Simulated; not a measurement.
# Lattice dynamics of Y (model cell, started as body-centred cubic)

Aim: the vibrations of Y (model cell, started as body-centred cubic), their spectra, and whether the structure is stable.

Method: DFT PBE, scalar-relativistic, plane waves, PAW; PAW set soft_1.

This is not the structure that Y takes at ambient pressure and room temperature (hexagonal, No. 194); it is a model or a phase of other conditions.

### 1. Set-up

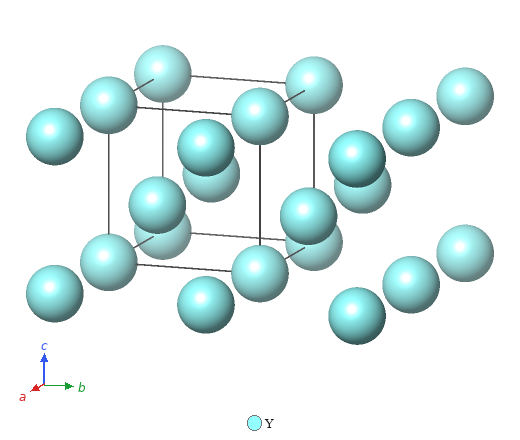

The starting structure, seen slightly off an axis (yttrium teal). 2×2×1 cells are drawn. This picture shows the conventional cell, with its axes. Some periodic images of atoms are drawn too.

### 2. Relaxation

Harmonic phonons are second derivatives at a point where the forces vanish, and they are wanted at zero stress, so atoms and cell are relaxed first.

input.yaml

```yaml
crystal:
  lattice:
    - [-2.0, 2.0, 2.0]
    - [2.0, -2.0, 2.0]
    - [2.0, 2.0, -2.0]
  atoms:
    - { symbol: "Y", position: [0.0, 0.0, 0.0] }
kpoints:
  mp_grid: { grid: [14, 14, 14] }
hamiltonian:
  xc: pbe
  pseudopotentials: { kind: paw, paw: { folder: soft_1 } }
scf:
  occupations: { method: gaussian, width: 0.1 }
output:
  forces: true
  stress: true
  eigenvalues: true
  write_density: true
  write_potential: true
  elf: true
  volumetric_format: npy
relax:
  adjacent_minimum: "off"
  f_tol: 0.005
  max_steps: 80
  cell: { stress_tol: 0.05 }
```

Command:

```console
$ dft run input.yaml --threads 8 --pin off --max-ram 16384MiB --backend cpu --events-out ev --progress --plain --runs-dir out
```

Numbers of over 12 decimals in the logs are rounded to 6 here.

Log:

```text
Engine: dft, aarch64-unknown-linux-gnu
Pseudopotentials: kind: paw
Pseudopotential: Y, paw, valence charge 11, recommended cutoff 420 eV (normal), soft_1/Y.paw
Functional definition: PBE
  parameter kappa = 0.804
  parameter beta = 0.066725
  exchange = pbe_x(kappa = kappa, mu = beta*pi^2/3)
  correlation = pbe_c(beta = beta)
Crystal: 1 atoms, lattice volume = 32.000 Å³
Basis set: ecut = 420 eV, 627 PW (Γ), exchange–correlation on 48×48×48 points (8 copies of the dense FFT grid, shifted against one another)
Bands: 10, of which v1, the nominal top of the filled ones, is band 6 counted from 1 (5 counted from 0)
Symmetry: 48 space group operations
Space group: Im-3m (ITA 229), of the structure as read, at distance tolerance 3.2e-5 Å
k-points: 104 of 2744
Non-local potential: Y, projectors of the file, l = 0: 3, l = 1: 2, l = 2: 2, l = 3: 1
PAW form: soft (Blöchl's): semilocal exchange-correlation on the pseudo side does not see the compensation charge
PAW one-centre angular grid: Y, 590 points (default); XC on 64 Gauss nodes
Initial density: superposition of atomic densities (chi_scale 0.1, normalization cell)
Initial wavefunctions: pseudopotential atomic-orbital guess
Functional: x = pbe(κ = 0.804, μ = 0.219515), c = pbe(β = 0.066725)
SCF iter   1: F=—  HF=-3848.597960 eV  |F-HF|=—  |Δ(HF+E_count)|=         —  Δρ=1.54e-2  dr2=1.11e-1  ethr=3.10e-3  ⟨swp⟩=5.0  Hψ=5841  notcnv=0
preconditioner: auto → Kerker (q_TF=auto, 2.283 Å⁻¹)  [metal: Δε(μ)=0.011 eV  Ē_g=4.500 eV  σ=0.100 eV  W_gap=0.06  n_scr=12 (ndim 8)  ℏωp=11.4 eV  f_vac=0.000  D(μ)=2.35/eV (n_scr^D=18)]
SCF iter   2: F=—  HF=-3848.581097 eV  |F-HF|=—  |Δ(HF+E_count)|=   1.69e-2  Δρ=9.92e-3  dr2=4.67e-2  ethr=1.01e-3  ⟨swp⟩=1.8  Hψ=2017  notcnv=0  defer=5
SCF iter   3: F=—  HF=-3848.570468 eV  |F-HF|=—  |Δ(HF+E_count)|=   1.06e-2  Δρ=1.44e-3  dr2=5.66e-4  ethr=4.24e-4  ⟨swp⟩=3.0  Hψ=1995  notcnv=0  defer=5
SCF iter   4: F=—  HF=-3848.570510 eV  |F-HF|=—  |Δ(HF+E_count)|=   4.18e-5  Δρ=1.97e-4  dr2=9.28e-6  ethr=5.14e-6  ⟨swp⟩=1.2  Hψ=1062  notcnv=0  defer=5
SCF iter   5: F=—  HF=-3848.570514 eV  |F-HF|=—  |Δ(HF+E_count)|=   3.81e-6  Δρ=4.37e-5  dr2=2.75e-7  ethr=8.43e-8  ⟨swp⟩=2.5  Hψ=1599  notcnv=0  defer=5
SCF iter   6: F=-3848.570514 eV  HF=-3848.570514 eV  |F-HF|=5.27e-9  |Δ(HF+E_count)|=   1.79e-7  Δρ=5.80e-6  dr2=5.48e-9  ethr=9.09e-10  ⟨swp⟩=8.9  Hψ=6103  notcnv=0
SCF 1 converged in 6 iterations: F = -3848.570514 eV  dr2 = 5.48e-9
  greatest PAW one-centre occupation: 0.993 electrons in one spin orbital (limit 2), on the Y atom at site 0 (counted from 0), in its partial waves of l = 0
relax step   1: F+E_penalty+E_count = -3848.57051385 eV  Δ(F+E_penalty+E_count) = +0.000e0 eV  max|allowed force component| = 0.000e0 eV/Å  Δτ_max = 0.0000 Å  P = +1.218 GPa  Ω = 32.000 Å³  (6 SCF iters, dr2 threshold 1.00e-7 eV, accepted)
Crystal: 1 atoms, lattice volume = 32.897 Å³
Initial density: handed on by an earlier stage of this run
Initial wavefunctions: those handed on with the density
iter 1 solved again at ethr=2.79e-7 eV; its pass at ethr=3.10e-3 eV (dr2=3.07e-5 eV) is discarded
SCF iter   1: F=—  HF=-3848.574074 eV  |F-HF|=—  |Δ(HF+E_count)|=         —  Δρ=4.24e-4  dr2=3.04e-5  ethr=2.79e-7  ⟨swp⟩=2.4  Hψ=7774  notcnv=0
preconditioner: auto → Kerker (q_TF=auto, 2.273 Å⁻¹)  [metal: Δε(μ)=0.012 eV  Ē_g=4.292 eV  σ=0.100 eV  W_gap=0.07  n_scr=12 (ndim 8)  ℏωp=11.2 eV  f_vac=0.000  D(μ)=2.49/eV (n_scr^D=18)]
SCF iter   2: F=—  HF=-3848.574079 eV  |F-HF|=—  |Δ(HF+E_count)|=   4.73e-6  Δρ=2.48e-4  dr2=1.16e-5  ethr=2.76e-7  ⟨swp⟩=1.0  Hψ=1040  notcnv=0
SCF iter   3: F=—  HF=-3848.574084 eV  |F-HF|=—  |Δ(HF+E_count)|=   4.74e-6  Δρ=2.98e-5  dr2=2.83e-7  ethr=1.06e-7  ⟨swp⟩=2.6  Hψ=1353  notcnv=0
SCF iter   4: F=-3848.574084 eV  HF=-3848.574084 eV  |F-HF|=2.95e-9  |Δ(HF+E_count)|=   7.78e-8  Δρ=3.91e-6  dr2=2.94e-9  ethr=9.09e-10  ⟨swp⟩=8.5  Hψ=6101  notcnv=0
SCF 2 converged in 4 iterations: F = -3848.574084 eV  dr2 = 2.94e-9
relax step   2: F+E_penalty+E_count = -3848.57408390 eV  Δ(F+E_penalty+E_count) = -3.570e-3 eV  max|allowed force component| = 0.000e0 eV/Å  Δτ_max = 0.0000 Å  P = +0.089 GPa  Ω = 32.897 Å³  energy of the carried Pulay correction = -2.900e-5 eV  (4 SCF iters, dr2 threshold 1.00e-7 eV, accepted)
Crystal: 1 atoms, lattice volume = 32.969 Å³
iter 1 solved again at ethr=1.64e-9 eV; its pass at ethr=3.10e-3 eV (dr2=1.81e-7 eV) is discarded
SCF iter   1: F=—  HF=-3848.574103 eV  |F-HF|=—  |Δ(HF+E_count)|=         —  Δρ=3.36e-5  dr2=2.15e-7  ethr=1.64e-9  ⟨swp⟩=2.6  Hψ=7401  notcnv=0
preconditioner: auto → Kerker (q_TF=auto, 2.272 Å⁻¹)  [metal: Δε(μ)=0.013 eV  Ē_g=4.284 eV  σ=0.100 eV  W_gap=0.07  n_scr=12 (ndim 8)  ℏωp=11.2 eV  f_vac=0.000  D(μ)=2.50/eV (n_scr^D=18)]
SCF iter   2: F=—  HF=-3848.574102 eV  |F-HF|=—  |Δ(HF+E_count)|=   5.22e-7  Δρ=2.03e-5  dr2=8.74e-8  ethr=1.64e-9  ⟨swp⟩=1.0  Hψ=1040  notcnv=0
SCF iter   3: F=-3848.574102 eV  HF=-3848.574102 eV  |F-HF|=3.37e-10  |Δ(HF+E_count)|=   3.66e-8  Δρ=2.24e-6  dr2=1.40e-9  ethr=1.79e-10  ⟨swp⟩=5.1  Hψ=5079  notcnv=0
SCF 3 converged in 3 iterations: F = -3848.574102 eV  dr2 = 1.40e-9
relax step   3: F+E_penalty+E_count = -3848.57410230 eV  Δ(F+E_penalty+E_count) = -1.840e-5 eV  max|allowed force component| = 0.000e0 eV/Å  Δτ_max = 0.0000 Å  P = +0.003 GPa  Ω = 32.969 Å³  energy of the carried Pulay correction = -3.129e-5 eV  (3 SCF iters, dr2 threshold 1.97e-8 eV, accepted)
Initial wavefunctions: pseudopotential atomic-orbital guess (no wavefunctions were taken with the density)
iter 1 solved again at ethr=7.92e-8 eV; its pass at ethr=3.10e-3 eV (dr2=8.71e-6 eV) is discarded
SCF iter   1: F=—  HF=-3848.574134 eV  |F-HF|=—  |Δ(HF+E_count)|=         —  Δρ=2.61e-5  dr2=1.52e-8  ethr=7.92e-8  ⟨swp⟩=3.0  Hψ=9047  notcnv=0
SCF iter   2: F=—  HF=-3848.574133 eV  |F-HF|=—  |Δ(HF+E_count)|=   2.68e-7  Δρ=1.35e-5  dr2=4.27e-9  ethr=1.38e-10  ⟨swp⟩=2.1  Hψ=1446  notcnv=0
SCF iter   3: F=—  HF=-3848.574134 eV  |F-HF|=—  |Δ(HF+E_count)|=   1.54e-7  Δρ=4.77e-7  dr2=4.93e-11  ethr=3.88e-11  ⟨swp⟩=2.2  Hψ=1222  notcnv=0
SCF iter   4: F=-3848.574134 eV  HF=-3848.574134 eV  |F-HF|=4.55e-13  |Δ(HF+E_count)|=  3.37e-11  Δρ=1.19e-7  dr2=3.55e-12  ethr=1.00e-12  ⟨swp⟩=5.3  Hψ=3703  notcnv=0
SCF 4 converged in 4 iterations: F = -3848.574134 eV  dr2 = 3.55e-12
relax step   4: F+E_penalty+E_count = -3848.57413350 eV  Δ(F+E_penalty+E_count) = -3.121e-5 eV  max|allowed force component| = 0.000e0 eV/Å  Δτ_max = 0.0000 Å  P = +0.003 GPa  Ω = 32.969 Å³  stress off target by 2.59e-3 GPa  SCF on the basis re-selected at this cell (its energy is not comparable with the rows above)  (4 SCF iters)
basis re-selected at this cell: Δ(F+E_penalty+E_count) = -3.121e-5 eV, ΔP = -0.000 GPa vs the last step (what re-selecting the basis moved, of the pressure what is left beyond the Pulay correction that the steps carried, after the strain that the cell walked since its last selection, with what the two solves' SCF thresholds leave and, on support functions, any second-order correction that the steps lacked; it is no measure of the basis error at this ecutwfc). This SCF's stress stands 2.59e-3 GPa from its target on what of the cell is left free (relax.cell.stress_tol is 5.00e-2 GPa) and its largest allowed force component is 0.00e0 eV/Å (relax.f_tol is 5.00e-3 eV/Å): [rest of the remark cut]
SCF converged after 4 iterations
Free energy (F): -3848.574134 eV
Harris-Foulkes:  -3848.574134 eV  (|F-HF|=4.55e-13)
Internal energy: -3848.561629 eV  (E = F + TS)
E sigma→0 (E₀):  -3848.567881 eV
Entropy (-TS):   -0.012504 eV (-12.504 meV/atom)
Fermi energy:    9.471391 eV
--- Per-component energies (eV) ---
  E_band       = -122.114822
  E_kinetic    = 315.090167
  E_local      = -602.691575  (includes V_loc(G=0)·N_el)
  E_nonlocal   = 26.869732
  E_hartree    = 190.850773
  E_xc         = -178.274833
  E_vxc        = -204.997284  (∫ρ·V_xc dr)
  E_paw        = -2815.645967  (= ΣΔE_a)
  E_vpaw       = -38.087450  (= ΣTr[D̂ρ^β])
  E_aug_tail   = 0.000022  (compensation charges beyond the density's cutoff)
  E_ewald      = -784.759950
  E_smearing   = -0.012504  (= −TS)
  E_closure    = 0.000000  (closes the sum)
  Σ components = -3848.574134   (vs F -3848.574134, Δ=0.00e0)
--- Forces (eV/Å), atoms counted from 1 ---
  atom   1  Y     -0.00000000     0.00000000     0.00000000
  max |Σ_I F_I| component: 2.63e-31 eV/Å
--- Stress (GPa, compression-positive) ---
        0.002585       0.000000      -0.000000
        0.000000       0.002585       0.000000
        0.000000      -0.000000       0.002585
  P = ⅓ Tr σ = 0.0026 GPa (0.026 kbar)
--- Band table (eV; the first three rows and the last of 104) ---
  k-point 0: bands = ["-33.3702", "-13.0801", "-13.0801", "-13.0801", "4.6983", "11.1276", "11.1276", "11.1276", "13.0332", "13.0332"]
  k-point 1: bands = ["-33.3670", "-13.1084", "-13.0889", "-13.0802", "4.8300", "11.0301", "11.0828", "11.2552", "12.8841", "13.0307"]
  k-point 2: bands = ["-33.3578", "-13.1869", "-13.1135", "-13.0806", "5.2088", "10.7765", "10.8853", "11.6320", "12.6556", "13.0377"]
  k-point 103: bands = ["-33.2550", "-13.4577", "-13.4577", "-13.4577", "8.0163", "8.0163", "14.7209", "14.7209", "14.7209", "14.8894"]
--- Relaxed structure (3 steps of the walk, 3 accepted, 1 SCFs on fresh bases) ---
  F+E_penalty+E_count = -3848.57413350 eV   max|allowed force component| = 0.000e0 eV/Å   (the final SCF, on the basis selected at the relaxed cell)
  cell:  # Å, volume = 32.9694 Å³
    - [-2.019995, 2.019995, 2.019995]
    - [2.019995, -2.019995, 2.019995]
    - [2.019995, 2.019995, -2.019995]
  atoms:
    - { symbol: Y, position: [0.0, 0.0, 0.0] }
```

The job ended after 1.5 s (8 threads of Arm Neoverse V1, shared host; peak memory 0.35 GiB).

Step by step:

```tsv
step	energy less that of the first step (eV)	largest force component (eV/Å)	pressure (GPa)	volume (Å³)
1	0.0000	0.0000	1.22	32.00
2	-0.0036	0.0000	0.09	32.90
3	-0.0036	0.0000	0.00	32.97
4*	-0.0036	0.0000	0.00	32.97
```

Relaxation steps marked * repeat the geometry before them on a plane-wave basis chosen anew for their cell, so energy and pressure can jump there.

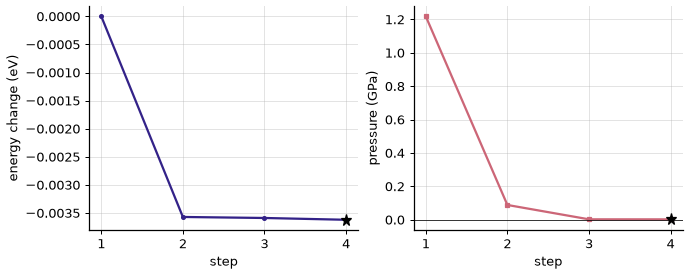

Energy and pressure along the relaxation. Stars mark steps on a basis chosen anew.

```tsv
conventional cell, symmetrised	before	after	change
a (Å)	4.000	4.040	+1.0 %
b (Å)	4.000	4.040	+1.0 %
c (Å)	4.000	4.040	+1.0 %
volume (Å³/atom)	32.00	32.97	+3.0 %
```

The relaxed structure:

```xyz
1
Lattice="-2.0200 2.0200 2.0200 2.0200 -2.0200 2.0200 2.0200 2.0200 -2.0200" Properties=species:S:1:pos:R:3 pbc="T T T"
Y     0.0000    0.0000    0.0000
```

Numbers from this step:

| Item | Value |
| --- | --- |
| pressure | 0.002585 GPa |
| volume per atom | 32.97 Å³ |
| gap on the k-mesh | 0 eV |

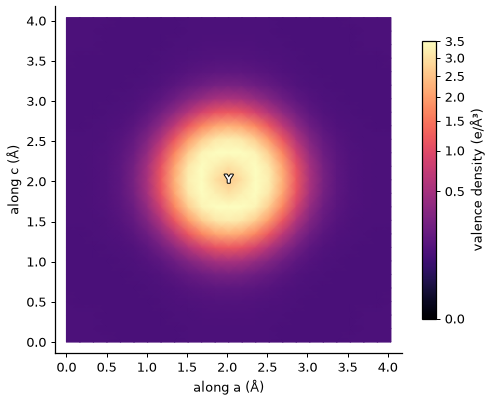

Valence density in the ac plane of the conventional cell at fractional y = 0.000, with atoms of Y within 0.2 Å of it. It is the smooth field of the valence electrons, not physical close to the nuclei. The map starts off the cell's origin, so that atoms lie inside it. The colour scale is stretched toward low values.

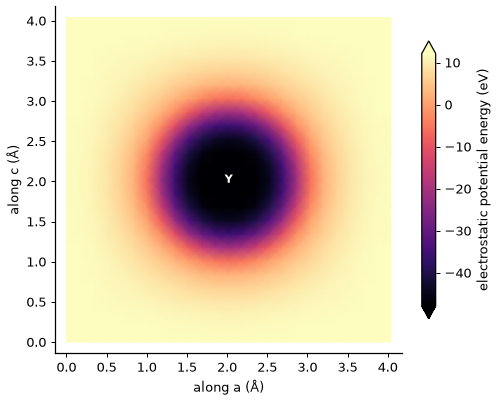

Electrostatic potential energy in the ac plane of the conventional cell at fractional y = 0.000, with atoms of Y within 0.2 Å of it. With pseudopotentials it is smooth inside the atoms' cores, unlike the true potential. The map starts off the cell's origin, so that atoms lie inside it.

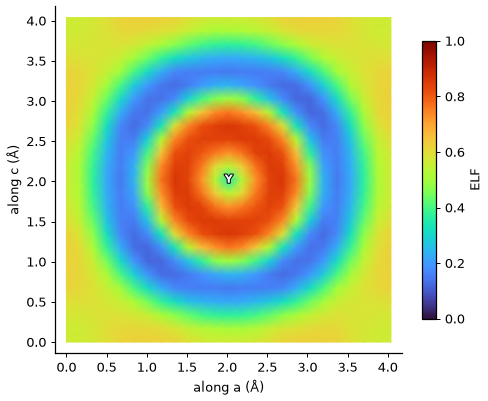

ELF in the ac plane of the conventional cell at fractional y = 0.000, with atoms of Y within 0.2 Å of it. It is the smooth field of the valence electrons, not physical close to the nuclei. The map starts off the cell's origin, so that atoms lie inside it.

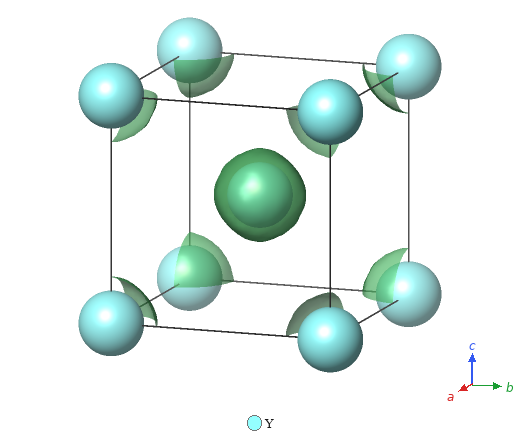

Surface of ELF = 0.78.

In this step the volume went from 32.00 to 32.97 Å³/atom.

### 3. Tight relaxation

Phonons need a cell at rest on their own settings, so the relaxation is repeated with tight tolerances on forces and stress, using the mesh and the filling of the phonon run that follows.

input.yaml

```yaml
crystal:
  lattice:
    - [-2.0199948569, 2.0199948569, 2.0199948569]
    - [2.0199948569, -2.0199948569, 2.0199948569]
    - [2.0199948569, 2.0199948569, -2.0199948569]
  atoms:
    - { symbol: "Y", position: [0.0, 0.0, 0.0] }
kpoints:
  mp_grid: { grid: [16, 16, 16] }
hamiltonian:
  xc: pbe
  pseudopotentials: { kind: paw, paw: { folder: soft_1 } }
scf:
  occupations: { method: methfessel_paxton, width: 0.2 }
output:
  forces: true
  stress: true
  eigenvalues: true
relax:
  adjacent_minimum: "off"
  f_tol: 0.001
  max_steps: 60
  cell: { stress_tol: 0.01 }
```

Log:

```text
[...]
Crystal: 1 atoms, lattice volume = 32.969 Å³
Basis set: ecut = 420 eV, 627 PW (Γ), exchange–correlation on 48×48×48 points (8 copies of the dense FFT grid, shifted against one another)
Bands: 10, of which v1, the nominal top of the filled ones, is band 6 counted from 1 (5 counted from 0)
Symmetry: 48 space group operations
[...]
k-points: 145 of 4096
[...]
P = ⅓ Tr σ = 0.0023 GPa (0.023 kbar)
--- Band table (eV; the first three rows and the last of 145) ---
[...]
--- Relaxed structure (1 steps of the walk, 1 accepted, 1 SCFs on fresh bases) ---
[...]
cell:  # Å, volume = 32.9694 Å³
    - [-2.0199948569, 2.0199948569, 2.0199948569]
    - [2.0199948569, -2.0199948569, 2.0199948569]
    - [2.0199948569, 2.0199948569, -2.0199948569]
  atoms:
    - { symbol: Y, position: [0.0, 0.0, 0.0] }
[key lines of the parts left out:]
SCF converged after 5 iterations
Free energy (F): -3848.567345 eV
Fermi energy:    9.476635 eV
```

Run time: 1.1 s. Hardware: 8 threads; peak memory 0.36 GiB; 6.3 s of CPU time.

Little changed from the start: no atom moved by 0.005 Å and no cell edge by 0.1 %.

Numbers from this step:

```yaml
pressure: 0.002286 GPa
```

The forces vanish by symmetry and the pressure is 0.002 GPa, within the tolerances set. The cell now holds 32.97 Å³/atom.

(Continued in part 2 of 2.)

[Logs are printed without paths, hosts, clocks, repeated set-up lines and the standing remarks that a program may print on its own settings, such as how far it seeks lower states.]

[Hosts, paths, dates, database ids (printed as entryN), source tags and the programs' standing remarks are cut or masked in the printed files.]
